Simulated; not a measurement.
Nudged elastic band, with input and output: ZnH2ClO2

The run: nudged elastic band of ZnH2ClO2, multiplicity 2. Method and program: UKS B3LYP/def2-SVP.

One setting was made poor on purpose. It belongs to a series of runs on one base structure; here: band between the two ends. Figures and captions count atoms from 1; the log counts them from 0 in places.

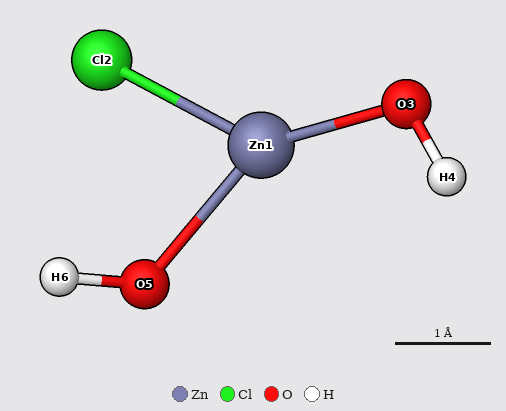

**Figure 1.** The starting structure (ball-and-stick view, seen at a tilt; atoms are numbered from 1 in the order of the input). Sticks mark near contacts.

## The input
```yaml
crystal:
  periodic: [false, false, false]
  atoms:
    - { symbol: Zn, position_ang: [-0.07987, -0.085968, 0.928521] }
    - { symbol: Cl, position_ang: [-0.129365, 1.752847, 2.272189] }
    - { symbol: O, position_ang: [0.130569, -0.579728, -0.780007] }
    - { symbol: H, position_ang: [0.036516, -1.534324, -0.901692] }
    - { symbol: O, position_ang: [-0.46432, -0.709052, 2.750801] }
    - { symbol: H, position_ang: [0.246769, -0.562275, 3.400189] }
magnetization:
  spin_polarized: true
  initial_magnetization: 1
basis:
  gaussian: { orbitals: def2-SVP }
hamiltonian:
  xc: b3lyp
neb:
  order_check: false
  images: 2
  f_tol: 0.05
  max_iterations: 60
  climbing: false
  final_atoms:
    - { symbol: Zn, position_ang: [0.00733377, -0.08812935, 0.93232943] }
    - { symbol: Cl, position_ang: [-0.09039986, 1.75357363, 2.272059] }
    - { symbol: O, position_ang: [-0.08049485, -0.5841823, -0.78545857] }
    - { symbol: H, position_ang: [0.07106047, -1.5311749, -0.90464445] }
    - { symbol: O, position_ang: [0.29479824, -0.69518642, 2.77728268] }
    - { symbol: H, position_ang: [-0.46199877, -0.57340066, 3.37843292] }
  initial_path:
    images:
      - { positions_ang: [[-0.07987, -0.085968, 0.928521], [-0.129365, 1.752847, 2.272189], [0.130569, -0.579728, -0.780007], [0.036516, -1.534324, -0.901692], [-0.46432, -0.709052, 2.750801], [0.246769, -0.562275, 3.400189]] }
      - { positions_ang: [[-0.11364841, -0.19321582, 0.29023905], [-0.09618399, 0.72984367, 2.36854901], [-0.06791707, -0.58074098, -1.45133972], [0.27173131, -1.44496844, -1.62458029], [-0.18205669, 0.14460383, 3.76563452], [-0.07162615, -0.37402226, 4.32149844]] }
      - { positions_ang: [[-0.08458049, -0.19393627, 0.29150853], [-0.08319561, 0.73008588, 2.36850567], [-0.13827169, -0.58222575, -1.45315692], [0.28324613, -1.44391875, -1.62556444], [0.07098272, 0.1492257, 3.77446175], [-0.30788207, -0.37773081, 4.31424641]] }
      - { positions_ang: [[0.00733377, -0.08812935, 0.93232943], [-0.09039986, 1.75357363, 2.272059], [-0.08049485, -0.5841823, -0.78545857], [0.07106047, -1.5311749, -0.90464445], [0.29479824, -0.69518642, 2.77728268], [-0.46199877, -0.57340066, 3.37843292]] }
```

Machine: 2 threads of Arm Neoverse V1, 24 GiB of memory available, shared host.

Launched with:
```bash
dft run input.yaml --threads 2 --pin off --max-ram 3072MiB --backend cpu --events-out ev --progress --plain --runs-dir out
```

## Output
```
Engine: dft, aarch64-unknown-linux-gnu
Functional definition: B3LYP
  parameter a0 = 0.2
  parameter ax = 0.72
  parameter ac = 0.81
  exchange = (1 - a0 - ax)*slater_x + ax*b88_x + a0*exact_x
  correlation = (1 - ac)*vwn_rpa_c + ac*lyp_c
881 factors; integrals over basis functions are off by at most 3.0e-4 eV
mean field evaluation 1: about -65043.5115 eV, gradient 6.0e1 eV
mean field evaluation 2: about -64986.4322 eV, gradient 1.3e2 eV
mean field evaluation 4: about -65056.0771 eV, gradient 1.0e1 eV
mean field evaluation 8: about -65056.4536 eV, gradient 2.7e-1 eV
mean field evaluation 16: about -65056.5265 eV, gradient 7.3e-4 eV
mean field -65056.52653462 eV, -2390.7832532499 hartree, gradient 4.0e-5 eV, S^2 0.754755; 2 other end points of the search recorded, 0 dependent functions left out
the calculation of the forces begins
reference -65056.52676979 eV, -2390.7832618922 hartree; 33, 32 occupied and 54, 55 virtual orbitals, 881 factors
881 factors; integrals over basis functions are off by at most 4.6e-4 eV
mean field evaluation 32: about -65056.4480 eV, gradient 1.0e0 eV
mean field -65056.52653528 eV, -2390.7832532741 hartree, gradient 3.9e-5 eV, S^2 0.754757; 2 other end points of the search recorded, 0 dependent functions left out
[... from here on the field's lines of each further geometry are left out, up to the last ...]
NEB iter   1: max|band force component| = 1.561e1 eV/Å  barrier→ = 6.7331 eV  barrier← = 6.7331 eV  Δτ_max = 0.1530 Å  (162 SCF iters)
NEB iter   2: max|band force component| = 7.407e0 eV/Å  barrier→ = 4.8416 eV  barrier← = 4.8416 eV  Δτ_max = 0.1906 Å  (85 SCF iters)
NEB iter   3: max|band force component| = 6.156e0 eV/Å  barrier→ = 3.6621 eV  barrier← = 3.6621 eV  Δτ_max = 0.1895 Å  (80 SCF iters)
NEB iter   4: max|band force component| = 4.862e0 eV/Å  barrier→ = 2.5334 eV  barrier← = 2.5334 eV  Δτ_max = 0.2000 Å  (85 SCF iters)
NEB iter   5: max|band force component| = 3.297e0 eV/Å  barrier→ = 1.9285 eV  barrier← = 1.9285 eV  Δτ_max = 0.1961 Å  (85 SCF iters)
NEB iter   6: max|band force component| = 3.583e0 eV/Å  barrier→ = 1.7729 eV  barrier← = 1.7729 eV  Δτ_max = 0.0974 Å  (88 SCF iters)
NEB iter   7: max|band force component| = 3.106e0 eV/Å  barrier→ = 1.6793 eV  barrier← = 1.6793 eV  Δτ_max = 0.0968 Å  (85 SCF iters)
NEB iter   8: max|band force component| = 2.190e0 eV/Å  barrier→ = 1.3911 eV  barrier← = 1.3911 eV  Δτ_max = 0.1013 Å  (86 SCF iters)
NEB iter   9: max|band force component| = 1.384e0 eV/Å  barrier→ = 0.9794 eV  barrier← = 0.9794 eV  Δτ_max = 0.1016 Å  (101 SCF iters)
NEB iter  10: max|band force component| = 1.118e0 eV/Å  barrier→ = 0.8461 eV  barrier← = 0.8461 eV  Δτ_max = 0.1008 Å  (102 SCF iters)
NEB iter  11: max|band force component| = 6.629e-1 eV/Å  barrier→ = 0.7471 eV  barrier← = 0.7471 eV  Δτ_max = 0.1959 Å  (101 SCF iters)
NEB iter  12: max|band force component| = 6.974e-1 eV/Å  barrier→ = 0.6148 eV  barrier← = 0.6148 eV  Δτ_max = 0.1964 Å  (119 SCF iters)
NEB iter  13: max|band force component| = 6.253e-1 eV/Å  barrier→ = 0.4875 eV  barrier← = 0.4875 eV  Δτ_max = 0.2000 Å  (116 SCF iters)
NEB iter  14: max|band force component| = 8.978e-1 eV/Å  barrier→ = 0.2814 eV  barrier← = 0.2814 eV  Δτ_max = 0.2000 Å  (96 SCF iters)
NEB iter  15: max|band force component| = 1.820e0 eV/Å  barrier→ = 0.2243 eV  barrier← = 0.2243 eV  Δτ_max = 0.0999 Å  (98 SCF iters)
NEB iter  16: max|band force component| = 6.153e-1 eV/Å  barrier→ = 0.0892 eV  barrier← = 0.0892 eV  Δτ_max = 0.1888 Å  (97 SCF iters)
NEB iter  17: max|band force component| = 2.961e-1 eV/Å  barrier→ = 0.0733 eV  barrier← = 0.0733 eV  Δτ_max = 0.0820 Å  (91 SCF iters)
NEB iter  18: max|band force component| = 2.221e-1 eV/Å  barrier→ = 0.0692 eV  barrier← = 0.0692 eV  Δτ_max = 0.0481 Å  (87 SCF iters)
NEB iter  19: max|band force component| = 1.043e-1 eV/Å  barrier→ = 0.0657 eV  barrier← = 0.0657 eV  Δτ_max = 0.0685 Å  (84 SCF iters)
NEB iter  20: max|band force component| = 7.671e-2 eV/Å  barrier→ = 0.0624 eV  barrier← = 0.0624 eV  Δτ_max = 0.1102 Å  (86 SCF iters)
NEB iter  21: max|band force component| = 9.668e-2 eV/Å  barrier→ = 0.0583 eV  barrier← = 0.0583 eV  Δτ_max = 0.0560 Å  (83 SCF iters)
NEB iter  22: max|band force component| = 9.626e-2 eV/Å  barrier→ = 0.0478 eV  barrier← = 0.0478 eV  Δτ_max = 0.0561 Å  (83 SCF iters)
NEB iter  23: max|band force component| = 8.372e-2 eV/Å  barrier→ = 0.0369 eV  barrier← = 0.0369 eV  Δτ_max = 0.0558 Å  (82 SCF iters)
NEB iter  24: max|band force component| = 8.819e-2 eV/Å  barrier→ = 0.0249 eV  barrier← = 0.0249 eV  Δτ_max = 0.1111 Å  (83 SCF iters)
NEB iter  25: max|band force component| = 9.604e-2 eV/Å  barrier→ = 0.0067 eV  barrier← = 0.0067 eV  Δτ_max = 0.0563 Å  (82 SCF iters)
NEB iter  26: max|band force component| = 9.872e-2 eV/Å  barrier→ = 0.0000 eV  barrier← = 0.0000 eV  Δτ_max = 0.0282 Å  (82 SCF iters)
NEB iter  27: max|band force component| = 6.707e-2 eV/Å  barrier→ = 0.0000 eV  barrier← = 0.0000 eV  Δτ_max = 0.0281 Å  (85 SCF iters)
the calculation of the forces begins
reference -65056.53278725 eV, -2390.7834830297 hartree; 33, 32 occupied and 54, 55 virtual orbitals, 881 factors
881 factors; integrals over basis functions are off by at most 4.4e-4 eV
mean field -65056.54331925 eV, -2390.7838700736 hartree, gradient 1.5e-5 eV, S^2 0.754636; 3 other end points of the search recorded, 0 dependent functions left out
the calculation of the forces begins
reference -65056.54355442 eV, -2390.7838787158 hartree; 33, 32 occupied and 54, 55 virtual orbitals, 881 factors
NEB iter  28: max|band force component| = 3.447e-2 eV/Å  barrier→ = 0.0000 eV  barrier← = 0.0000 eV  Δτ_max = 0.0000 Å  (181 SCF iters)
```

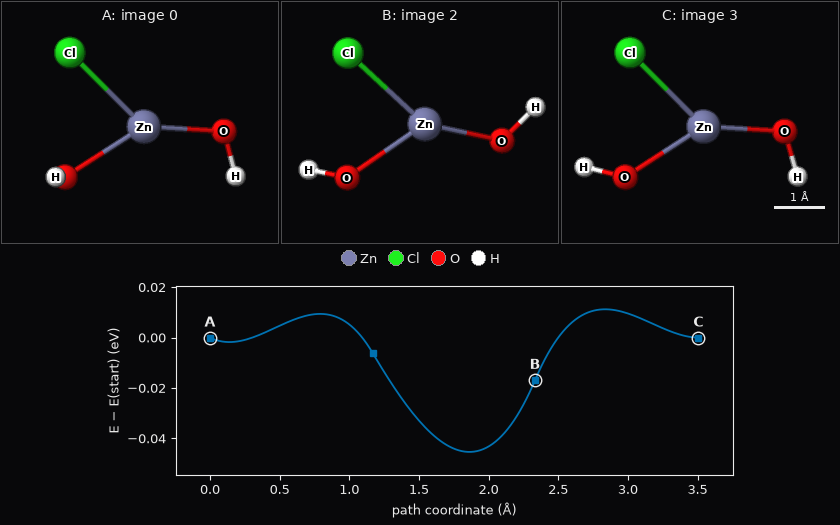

**Figure 2.** Images of the last band (counted from 0; ball-and-stick, seen at a tilt) above the energy along the path; the line is a cubic interpolation that uses the forces. No image lies above both ends; the end is 0.000 eV below the start. The path is 3.51 Å long. The band converged in 28 iterations.

```
Total energy: -65056.52676979 eV, -2390.7832618922 hartree
Atom 0 at    -0.079870    -0.085968     0.928521 Å, force    -0.001801    -0.007020     0.000660 eV/Å
Atom 1 at    -0.129365     1.752847     2.272189 Å, force     0.000003     0.003741     0.002213 eV/Å
Atom 2 at     0.130569    -0.579728    -0.780007 Å, force    -0.001736    -0.022200    -0.000880 eV/Å
Atom 3 at     0.036516    -1.534324    -0.901692 Å, force     0.002131     0.023120     0.001139 eV/Å
Atom 4 at    -0.464320    -0.709052     2.750801 Å, force     0.001791     0.002476    -0.003589 eV/Å
Atom 5 at     0.246769    -0.562275     3.400189 Å, force    -0.000388    -0.000116     0.000457 eV/Å
Dipole moment:     0.179943    -0.436379     0.341768 e Å
this run last wrote the band of iteration 28 to [file]
```

## The last band as extended XYZ (Å, eV, eV/Å)
```
6
Properties=species:S:1:pos:R:3:forces:R:3 image=0 energy=-65056.52653
Zn   -0.0799   -0.0860    0.9285   -0.0018  -0.0070   0.0007
Cl   -0.1294    1.7528    2.2722    0.0000   0.0037   0.0022
O     0.1306   -0.5797   -0.7800   -0.0017  -0.0222  -0.0009
H     0.0365   -1.5343   -0.9017    0.0021   0.0231   0.0011
O    -0.4643   -0.7091    2.7508    0.0018   0.0025  -0.0036
H     0.2468   -0.5623    3.4002   -0.0004  -0.0001   0.0005
6
Properties=species:S:1:pos:R:3:forces:R:3 image=1 energy=-65056.53255
Zn   -0.1251   -0.2387    0.9792   -0.0106  -0.0098  -0.0106
Cl    0.4703    1.6736    2.0695    0.0242  -0.0155  -0.0167
O    -0.3065   -1.2009   -0.5174   -0.0431  -0.0952   0.0714
H     0.3460   -1.0142   -1.2008    0.0563   0.0987  -0.0872
O    -0.6845   -0.4423    2.8454   -0.0229   0.0114   0.0380
H     0.0402   -0.4960    3.4941   -0.0039   0.0105   0.0050
6
Properties=species:S:1:pos:R:3:forces:R:3 image=2 energy=-65056.54332
Zn    0.0512   -0.2716    1.0032    0.0015  -0.0253   0.0131
Cl   -0.1247    1.7524    2.0319    0.0055  -0.0063  -0.0130
O    -0.0281   -1.3116   -0.4487    0.0227  -0.0898   0.0604
H     0.1406   -0.8543   -1.2794   -0.0079   0.0969  -0.0970
O     0.2628   -0.5855    2.9298   -0.0897   0.0077   0.0199
H    -0.5615   -0.4478    3.4333    0.0679   0.0168   0.0167
6
Properties=species:S:1:pos:R:3:forces:R:3 image=3 energy=-65056.52653
Zn    0.0073   -0.0881    0.9323    0.0023   0.0028   0.0190
Cl   -0.0904    1.7536    2.2721   -0.0009  -0.0022  -0.0004
O    -0.0805   -0.5842   -0.7855    0.0013  -0.0034  -0.0113
H     0.0711   -1.5312   -0.9046   -0.0020  -0.0005  -0.0008
O     0.2948   -0.6952    2.7773   -0.0027   0.0032  -0.0053
H    -0.4620   -0.5734    3.3784    0.0019   0.0000  -0.0012
```

## Key numbers

- outcome: converged
- highest image above the start: 0.000 eV
- highest image above the end: 0.000 eV
- wall time: 3.7 min (CPU time 7.3 min)
- peak memory: 0.27 GiB

A deliberately poor setting: few images. Whether the highest image is a saddle point, and of what order, was not checked.
